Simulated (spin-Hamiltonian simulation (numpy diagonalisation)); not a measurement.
# Energy levels of Ni²⁺ in a magnetic field

Levels of a spin Hamiltonian for Ni²⁺ with the field along z. Spin S = 1; g = 2.1794; no zero-field splitting.

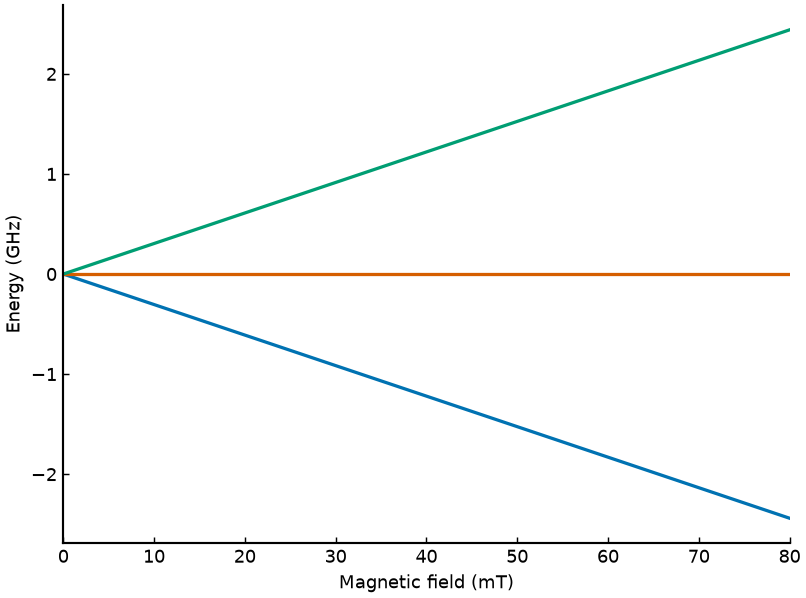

The diagram has 3 levels: 2S + 1 = 3 for the electron spin; the nucleus is left out. At zero field they coincide.

Unless a measurement is named, the values are calculated.
